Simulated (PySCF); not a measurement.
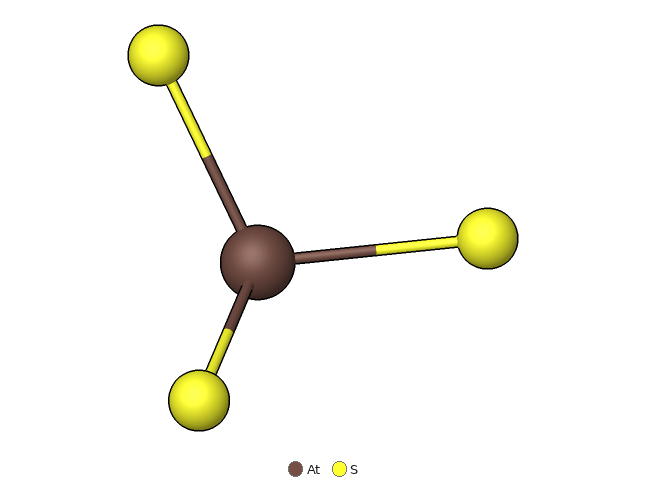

The species has charge −1 and is a spin singlet. Harmonic vibrations computed with RKS-based PBE0, At def2-SVPD with ECP60, S def2-SVPD; scalar-relativistic core potentials; density fitting (PySCF 2.14.0) at a stationary point of the same level.

How many imaginary frequencies does it have?

Answer. A minimum: no imaginary frequency, and the lowest mode lies at 112 cm⁻¹.

How many vibrational modes are there, and where do they lie?

Answer. 6 modes: 112, 112, 128, 345, 345, 354 cm⁻¹.

Cost: the PySCF run behind this (4 atoms in its input) needed 59 s of wall time on 4 threads (processor not recorded).
